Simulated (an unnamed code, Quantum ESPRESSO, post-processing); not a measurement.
# Charging Al(111), 4 layers, one monolayer of Na on fcc sites, part 4 of 6

Wanted: the capacitance of Al(111), 4 layers, one monolayer of Na on fcc sites by the effective screening medium.

Quantum ESPRESSO 7.5; plane-wave DFT, PBE, GBRV ultrasoft pseudopotentials; geometry by the unnamed code with PAW datasets.

So far. Step 5 (Self-consistent run): The electrode's potential over the Fermi level goes from 2.774 to 3.448 eV, the far face's from 4.123 to 4.116 eV. Step 6 (SCF with pw.x: charge 0.0107 e): The electrode's potential over the Fermi level goes from 3.448 to 4.151 eV, the far face's from 4.116 to 4.100 eV.

### 7. SCF with pw.x: charge 0.0213 e

The input, q4.in:

```
&control
  prefix = 'q4'
  outdir = './out'
  pseudo_dir = './pseudo'
  calculation = 'scf'
  tprnfor = .true.
/
&system
  ibrav = 0
  nat = 5
  ntyp = 2
  ecutwfc = 40
  ecutrho = 200
  occupations = 'smearing'
  smearing = 'mv'
  degauss = 0.02
  assume_isolated = 'esm'
  esm_bc = 'bc3'
  tot_charge = 0.0213
/
&electrons
  conv_thr = 1e-08
  mixing_beta = 0.4
  electron_maxstep = 120
  mixing_mode = 'local-TF'
  startingpot = 'file'
/
ATOMIC_SPECIES
  Al  26.9815  al_pbe_v1.uspp.F.UPF
  Na  22.9898  na_pbe_v1.5.uspp.F.UPF
CELL_PARAMETERS angstrom
  2.86378246382125 0.00000000000000 0.00000000000000
  1.43189123191063 2.48010836458159 0.00000000000000
  0.00000000000000 0.00000000000000 25.01480577070000
ATOMIC_POSITIONS crystal
  Al  -0.000000000000 -0.000000000000 -0.083461359830
  Al  0.333333333333 0.333333333333 0.010014024870
  Al  0.666666666667 0.666666666667 0.101837059967
  Al  -0.000000000000 -0.000000000000 0.195082409904
  Na  0.333333333333 0.333333333333 0.309495495447
K_POINTS automatic
  12 12 1 0 0 0
```

Command:

```bash
$ cp -r out/q3.save out/q4.save
$ OMP_NUM_THREADS=1 mpirun -n 2 pw.x -nk 2 -in q4.in > q4.out
```

The log of the run:

```text
[banner, memory and clock lines left out]
Program PWSCF v.7.5 starts
[...]
Message from routine setup:
[...]
number of electrons       =        20.98
     number of Kohn-Sham states=           14
     kinetic-energy cutoff     =      40.0000  Ry
     charge density cutoff     =     200.0000  Ry
[...]
number of k points=    19  Marzari-Vanderbilt smearing, width (Ry)=  0.0200
[...]
Dense  grid:    57153 G-vectors     FFT dimensions: (  25,  25, 216)
[...]
The initial density is read from file :
[...]
negative rho (up, down):  1.084E-04 0.000E+00
     Starting wfcs are   21 randomized atomic wfcs
[...]
negative rho (up, down):  8.358E-05 0.000E+00
[...]
estimated scf accuracy    <       0.41405561 Ry
[...]
negative rho (up, down):  6.481E-05 0.000E+00
[...]
estimated scf accuracy    <       0.09182959 Ry
[...]
negative rho (up, down):  1.275E-05 0.000E+00
[...]
estimated scf accuracy    <       0.01327793 Ry
[...]
negative rho (up, down):  2.919E-06 0.000E+00
[...]
estimated scf accuracy    <       0.00300967 Ry
[...]
negative rho (up, down):  2.872E-06 0.000E+00
[...]
estimated scf accuracy    <       0.00061195 Ry
[...]
negative rho (up, down):  1.434E-06 0.000E+00
[...]
estimated scf accuracy    <       0.00071456 Ry
[...]
negative rho (up, down):  1.529E-07 0.000E+00
[...]
estimated scf accuracy    <       0.00043019 Ry
[...]
negative rho (up, down):  2.536E-07 0.000E+00
[...]
estimated scf accuracy    <       0.00124350 Ry
[...]
negative rho (up, down):  5.065E-07 0.000E+00
[...]
estimated scf accuracy    <       0.00107769 Ry
[...]
negative rho (up, down):  7.958E-06 0.000E+00
[...]
estimated scf accuracy    <       0.00146452 Ry
[...]
negative rho (up, down):  4.409E-05 0.000E+00
[...]
estimated scf accuracy    <       0.00221301 Ry
[...]
negative rho (up, down):  6.283E-05 0.000E+00
[...]
estimated scf accuracy    <       0.00411420 Ry
[...]
negative rho (up, down):  3.772E-06 0.000E+00
[...]
estimated scf accuracy    <       0.00780336 Ry
[...]
negative rho (up, down):  3.414E-06 0.000E+00
[...]
estimated scf accuracy    <       0.00400355 Ry
[...]
negative rho (up, down):  3.175E-06 0.000E+00
[...]
estimated scf accuracy    <       0.00009384 Ry
[...]
negative rho (up, down):  5.175E-05 0.000E+00
[...]
estimated scf accuracy    <       0.00005860 Ry
[...]
negative rho (up, down):  1.056E-04 0.000E+00
[...]
estimated scf accuracy    <       0.00001863 Ry
[...]
negative rho (up, down):  1.070E-04 0.000E+00
[...]
estimated scf accuracy    <       0.00000832 Ry
[...]
negative rho (up, down):  1.245E-04 0.000E+00
[...]
estimated scf accuracy    <       0.00000840 Ry
[...]
negative rho (up, down):  1.096E-04 0.000E+00
[...]
estimated scf accuracy    <       0.00001162 Ry
[...]
negative rho (up, down):  1.115E-04 0.000E+00
[...]
estimated scf accuracy    <       0.00000587 Ry
[...]
negative rho (up, down):  1.118E-04 0.000E+00
[...]
estimated scf accuracy    <       0.00000923 Ry
[...]
negative rho (up, down):  9.462E-05 0.000E+00
[...]
estimated scf accuracy    <       0.00000955 Ry
[...]
negative rho (up, down):  1.068E-04 0.000E+00
[...]
estimated scf accuracy    <       0.00000774 Ry
[...]
negative rho (up, down):  9.327E-05 0.000E+00
[...]
estimated scf accuracy    <       0.00001416 Ry
[...]
negative rho (up, down):  9.928E-05 0.000E+00
[...]
estimated scf accuracy    <       0.00001332 Ry
[...]
negative rho (up, down):  1.080E-04 0.000E+00
[...]
estimated scf accuracy    <       0.00000377 Ry
[...]
negative rho (up, down):  9.357E-05 0.000E+00
[...]
estimated scf accuracy    <       0.00000150 Ry
[...]
negative rho (up, down):  1.021E-04 0.000E+00
[...]
estimated scf accuracy    <       0.00000102 Ry
[...]
negative rho (up, down):  1.069E-04 0.000E+00
[...]
estimated scf accuracy    <       0.00000037 Ry
[...]
negative rho (up, down):  1.156E-04 0.000E+00
[...]
estimated scf accuracy    <       0.00000042 Ry
[...]
negative rho (up, down):  1.152E-04 0.000E+00
[...]
estimated scf accuracy    <       0.00000012 Ry
[...]
negative rho (up, down):  1.127E-04 0.000E+00
[...]
estimated scf accuracy    <       0.00000007 Ry
[...]
negative rho (up, down):  1.127E-04 0.000E+00
[...]
estimated scf accuracy    <       0.00000001 Ry
[...]
negative rho (up, down):  1.126E-04 0.000E+00
[...]
the Fermi energy is    -4.8694 ev
!    total energy              =    -122.09334617 Ry
     estimated scf accuracy    <          2.7E-09 Ry
     smearing contrib. (-TS)   =       0.00010498 Ry
     internal energy E=F+TS    =    -122.09345116 Ry
[...]
one-electron contribution =   -5251.14098564 Ry
     hartree contribution      =    2624.16073021 Ry
     xc contribution           =     -31.41828093 Ry
     ewald contribution        =    2536.30508520 Ry
     convergence has been achieved in  35 iterations
     negative rho (up, down):  1.126E-04 0.000E+00
[...]
Total force =     0.000531     Total SCF correction =     0.000103
[...]
```

This step gave:

```
Fermi energy                                                   : -4.869 eV
vacuum line at the lower end of the cell, over the Fermi level : 4.078 eV
slope of the potential above                                   : 0.5523 eV/Å
vacuum line at the upper end of the cell, over the Fermi level : 4.873 eV
```

The electrode's potential over the Fermi level goes from 4.151 to 4.873 eV, the far face's from 4.100 to 4.078 eV.

### 8. Self-consistent run: charge 0.0426 e

q5.in, as its differences from the input of step 7:

```diff
@@ -1,3 +1,3 @@
 &control
-  prefix = 'q4'
+  prefix = 'q5'
   outdir = './out'
@@ -18,3 +18,3 @@
   esm_bc = 'bc3'
-  tot_charge = 0.0213
+  tot_charge = 0.0426
 /
```

Command:

```bash
$ cp -r out/q4.save out/q5.save
$ OMP_NUM_THREADS=1 mpirun -n 2 pw.x -nk 2 -in q5.in > q5.out
```

The log of the run:

```text
[banner, memory and clock lines left out]
Program PWSCF v.7.5 starts
[...]
Message from routine setup:
[...]
number of electrons       =        20.96
     number of Kohn-Sham states=           14
     kinetic-energy cutoff     =      40.0000  Ry
     charge density cutoff     =     200.0000  Ry
[...]
number of k points=    19  Marzari-Vanderbilt smearing, width (Ry)=  0.0200
[...]
Dense  grid:    57153 G-vectors     FFT dimensions: (  25,  25, 216)
[...]
The initial density is read from file :
[...]
negative rho (up, down):  1.124E-04 0.000E+00
     Starting wfcs are   21 randomized atomic wfcs
[...]
negative rho (up, down):  1.825E-04 0.000E+00
[...]
estimated scf accuracy    <       1.39671962 Ry
[...]
negative rho (up, down):  2.983E-04 0.000E+00
[...]
estimated scf accuracy    <       0.42440081 Ry
[...]
negative rho (up, down):  9.851E-06 0.000E+00
[...]
estimated scf accuracy    <       0.05199259 Ry
[...]
negative rho (up, down):  1.936E-07 0.000E+00
[...]
estimated scf accuracy    <       0.00919195 Ry
[...]
negative rho (up, down):  2.745E-07 0.000E+00
[...]
estimated scf accuracy    <       0.00505229 Ry
[...]
negative rho (up, down):  9.992E-08 0.000E+00
[...]
estimated scf accuracy    <       0.00326758 Ry
[...]
negative rho (up, down):  3.858E-07 0.000E+00
[...]
estimated scf accuracy    <       0.00427214 Ry
[...]
negative rho (up, down):  4.322E-07 0.000E+00
[...]
estimated scf accuracy    <       0.00158819 Ry
[...]
estimated scf accuracy    <       0.01226379 Ry
[...]
negative rho (up, down):  6.669E-06 0.000E+00
[...]
estimated scf accuracy    <       0.02878557 Ry
[...]
estimated scf accuracy    <       0.00609831 Ry
[...]
estimated scf accuracy    <       0.01553056 Ry
[...]
negative rho (up, down):  1.458E-07 0.000E+00
[...]
estimated scf accuracy    <       0.01171789 Ry
[...]
negative rho (up, down):  1.823E-05 0.000E+00
[...]
estimated scf accuracy    <       0.00058011 Ry
[...]
negative rho (up, down):  1.981E-04 0.000E+00
[...]
estimated scf accuracy    <       0.00023923 Ry
[...]
negative rho (up, down):  3.133E-05 0.000E+00
[...]
estimated scf accuracy    <       0.00008295 Ry
[...]
negative rho (up, down):  3.451E-05 0.000E+00
[...]
estimated scf accuracy    <       0.00008669 Ry
[...]
negative rho (up, down):  1.003E-04 0.000E+00
[...]
estimated scf accuracy    <       0.00007352 Ry
[...]
negative rho (up, down):  1.433E-04 0.000E+00
[...]
estimated scf accuracy    <       0.00000136 Ry
[...]
negative rho (up, down):  1.224E-04 0.000E+00
[...]
estimated scf accuracy    <       0.00002957 Ry
[...]
negative rho (up, down):  1.085E-04 0.000E+00
[...]
estimated scf accuracy    <       0.00000636 Ry
[...]
negative rho (up, down):  1.280E-04 0.000E+00
[...]
estimated scf accuracy    <       0.00000032 Ry
[...]
negative rho (up, down):  1.270E-04 0.000E+00
[...]
estimated scf accuracy    <       0.00000087 Ry
[...]
negative rho (up, down):  1.275E-04 0.000E+00
[...]
estimated scf accuracy    <       0.00000042 Ry
[...]
negative rho (up, down):  1.258E-04 0.000E+00
[...]
estimated scf accuracy    <       0.00000010 Ry
[...]
negative rho (up, down):  1.224E-04 0.000E+00
[...]
estimated scf accuracy    <       0.00000003 Ry
[...]
negative rho (up, down):  1.234E-04 0.000E+00
[...]
estimated scf accuracy    <       0.00000008 Ry
[...]
negative rho (up, down):  1.230E-04 0.000E+00
[...]
estimated scf accuracy    <       0.00000003 Ry
[...]
negative rho (up, down):  1.218E-04 0.000E+00
[...]
estimated scf accuracy    <       0.00000001 Ry
[...]
negative rho (up, down):  1.207E-04 0.000E+00
[...]
the Fermi energy is    -6.3904 ev
!    total energy              =    -122.08377472 Ry
     estimated scf accuracy    <          2.0E-09 Ry
     smearing contrib. (-TS)   =      -0.00001965 Ry
     internal energy E=F+TS    =    -122.08375506 Ry
[...]
one-electron contribution =   -5248.77209963 Ry
     hartree contribution      =    2621.79490909 Ry
     xc contribution           =     -31.41164972 Ry
     ewald contribution        =    2536.30508520 Ry
     convergence has been achieved in  30 iterations
     negative rho (up, down):  1.207E-04 0.000E+00
[...]
Total force =     0.000925     Total SCF correction =     0.000118
[...]
```

This step gave:

```
Fermi energy                                                   : -6.390 eV
vacuum line at the lower end of the cell, over the Fermi level : 4.059 eV
slope of the potential above                                   : 1.092 eV/Å
vacuum line at the upper end of the cell, over the Fermi level : 6.393 eV
```

The electrode's potential over the Fermi level goes from 4.873 to 6.393 eV, the far face's from 4.078 to 4.059 eV.

Gauss's law asks for a slope of 180.95 q/A = 1.085 eV/Å in the gap; the run gives 1.092.

Each curve counts from the Fermi level of its own run.

The potential energy (potential at -0.0213 e) oscillates, so the rows of the table below give means over windows of 2.32 Å about each position, cut where the curve ends. Its maxima inside the range that stand out by 2 % of the span (Å: eV): -0.9: -0.454, 1.4: -0.640, 3.7: -0.483, 6.4: 1.56, 7.8: 39.9. Its minima: -2.1: -14.1, 0.2: -14.2, 2.5: -14.2, 4.9: -14.1, 7.0: -0.889, 8.6: -1.18.

The runs together. Potential energy against z; means over each step:

```csv
z (Å),potential at -0.0213 e (eV),potential at -0.0107 e (eV),potential at 0 e (eV),potential at 0.0107 e (eV),potential at 0.0213 e (eV),potential at 0.0426 e (eV)
-11.35,4.14,4.12,4.11,4.10,4.08,4.06
-9.03,4.12,4.11,4.10,4.09,4.07,4.06
-6.71,4.10,4.09,4.09,4.08,4.07,4.05
-4.39,3.56,3.56,3.56,3.55,3.54,3.53
-2.07,-6.60,-6.60,-6.59,-6.59,-6.60,-6.61
0.25,-6.80,-6.80,-6.79,-6.79,-6.80,-6.81
2.57,-6.80,-6.80,-6.80,-6.80,-6.81,-6.81
4.89,-6.60,-6.60,-6.60,-6.60,-6.61,-6.61
7.21,13.9,13.9,13.9,13.9,13.9,13.9
9.53,1.94,1.96,2.00,2.04,2.09,2.22
11.85,2.62,3.01,3.42,3.87,4.33,5.33
```

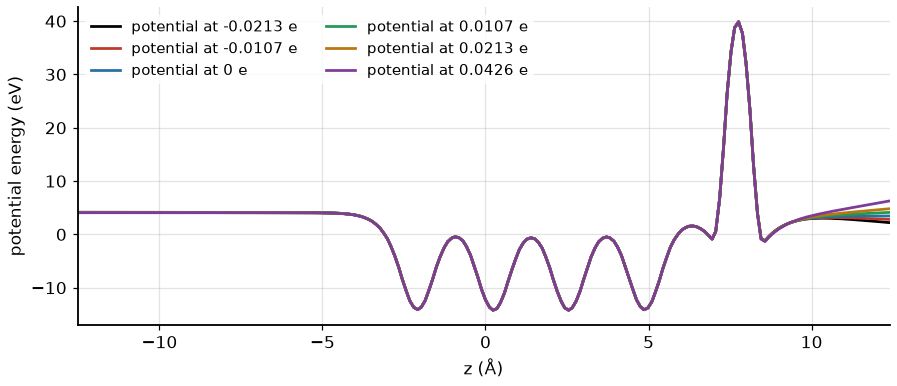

Potential energy, plotted against z.

### 9. Potential against charge, and the capacitance

Numbers from this step:

- mean capacitance (straight-line fit): 3.383 μF/cm²
- effective gap ε₀/C: 2.618 Å

Table of electrode's potential less the Fermi level by charge of the slab:

```
charge of the slab (1e13 e/cm²)  electrode's potential less the Fermi level (eV)
                          -3.00                                             2.14
                          -1.51                                             2.77
                           0.00                                             3.45
                           1.51                                             4.15
                           3.00                                             4.87
                           6.00                                             6.39
```

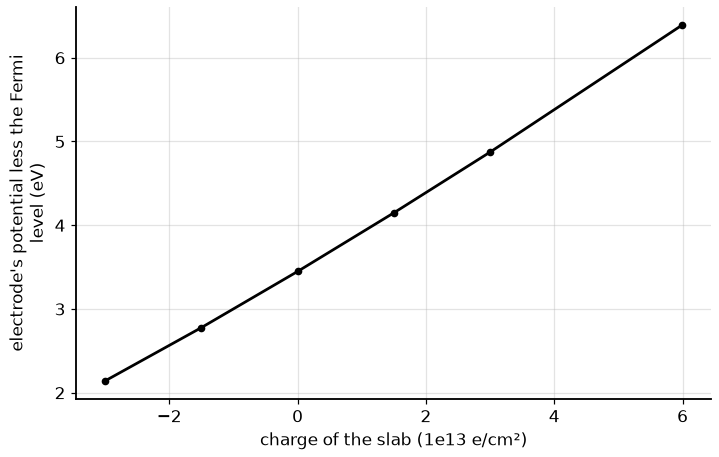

Electrode's potential less the Fermi level against charge of the slab.

The differential capacitance by charge of the slab:

```
charge of the slab (1e13 e/cm²)  differential capacitance (μF/cm²)
                          -2.25                               3.78
                          -0.75                               3.58
                           0.75                               3.43
                           2.25                               3.31
                           4.50                               3.16
```

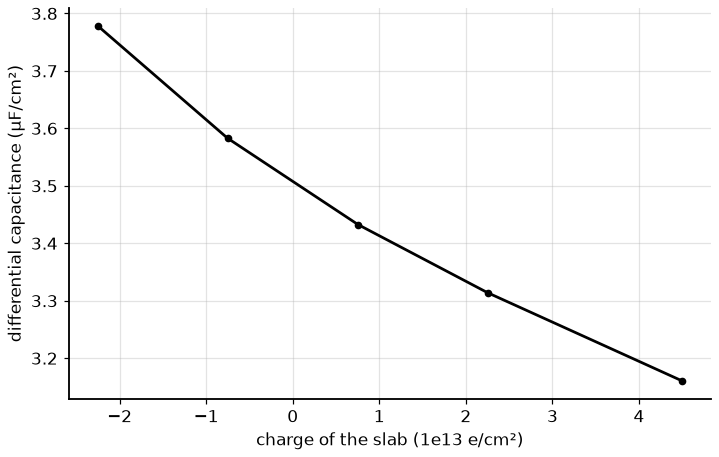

Differential capacitance, plotted against charge of the slab.

[end of part 4 of 6]

[Logs are printed without paths, hosts, clocks, repeated set-up lines and the standing remarks that a program may print on its own settings, such as how far it seeks lower states.]

[Hosts, paths, dates, database ids (printed as entryN), source tags and the programs' standing remarks are cut or masked in the printed files.]

[Maps of the electrostatic potential energy from the unnamed code leave out the sawtooth potential of an applied field or a dipole correction, so their vacuum need not be flat; planar profiles and work functions include it.]
